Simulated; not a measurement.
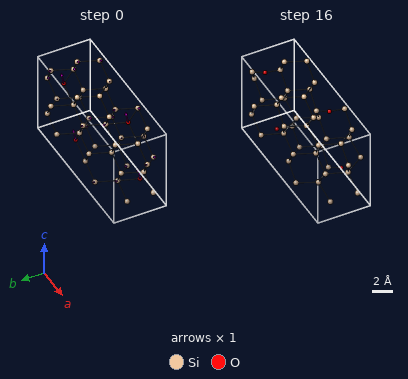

The structure of a defect cell of composition Si16O before (left) and after (right) a relaxation, at one scale. The purple arrows give the displacements, at their true length.

Style: ball-and-stick. Shown: the conventional cell (2 times the calculation's cell) (origin shifted), from a free direction. Lengths and directions refer to the drawn axes.

It is an interstitial O in diamond Si. The run was meant to prepare an end point of a later path (interstitial hop) calculation, from a guessed geometry; whether the relaxed structure still is that end point isn't judged here.

Level of theory: DFT PBE, scalar-relativistic, plane waves, PAW.

The input:
```yaml
crystal:
  lattice:
    - [0.0, 5.43, 5.43]
    - [5.43, 0.0, 5.43]
    - [5.43, 5.43, 0.0]
  atoms:
    - { symbol: Si, position: [0.0, 0.0, 0.0] }
    - { symbol: Si, position: [0.125, 0.125, 0.125] }
    - { symbol: Si, position: [0.0, 0.0, 0.5] }
    - { symbol: Si, position: [0.125, 0.125, 0.625] }
    - { symbol: Si, position: [0.0, 0.5, 0.0] }
    - { symbol: Si, position: [0.125, 0.625, 0.125] }
    - { symbol: Si, position: [0.0, 0.5, 0.5] }
    - { symbol: Si, position: [0.125, 0.625, 0.625] }
    - { symbol: Si, position: [0.5, 0.0, 0.0] }
    - { symbol: Si, position: [0.625, 0.125, 0.125] }
    - { symbol: Si, position: [0.5, 0.0, 0.5] }
    - { symbol: Si, position: [0.625, 0.125, 0.625] }
    - { symbol: Si, position: [0.5, 0.5, 0.0] }
    - { symbol: Si, position: [0.625, 0.625, 0.125] }
    - { symbol: Si, position: [0.5, 0.5, 0.5] }
    - { symbol: Si, position: [0.625, 0.625, 0.625] }
    - { symbol: O, position: [0.3826843, 0.8726851, 0.8762801], spin: 1.0 }
magnetization:
  spin_polarized: true
basis:
  ecutwfc: 420.0
kpoints:
  mp_grid: { grid: [2, 2, 2] }
hamiltonian:
  xc: pbe
scf:
  occupations: { method: fermi_dirac, width: 0.05 }
  lower_state_search: "off"
relax:
  f_tol: 0.03
  max_steps: 60
  adjacent_minimum: "off"
output:
  write_density: true
  write_potential: true
  elf: true
  volumetric_format: npy
```

Command:
```bash
dft run input.yaml --threads 2 --pin off --max-ram 5120MiB --backend cpu --events-out ev --progress --plain --runs-dir out
```

**Describe what moved and what it gained.**

Over 16 geometry steps the energy falls by 3.455 eV per cell of the calculation. The largest force component goes from 0.41 to 0.025 eV/Å. The atom that moves furthest is O17 (1.38 Å along [0 1 3]). Largest moves by element: O 1.38 Å, Si 0.38 Å. The lattice vectors keep their values. Near-neighbour distances that change, for instance: Si1–O17 2.400 → 3.533 Å, Si14–O17 2.666 → 1.664 Å, Si11–O17 2.360 → 3.071 Å, Si9–O17 2.310 → 1.664 Å. New near contacts form: Si14–O17 (2.67 → 1.66 Å). Among the angles between lasting bonds that change: Si9–Si10–Si13 109.5° → 92.3°, Si12–Si15–Si14 109.5° → 92.7°, Si14–Si15–Si16 109.5° → 121.5°. The program noted that the starting moments weren't kept.

Limits of the set-up: the periodic images lie only 7.7 Å apart, so the values are limited by the cell's size.

Time and hardware: the PBE relaxation behind this (17 atoms in its input) needed 79 s of wall time on 2 threads of AMD EPYC 9R45 (Zen 5). The host was shared, and the program was a development build.
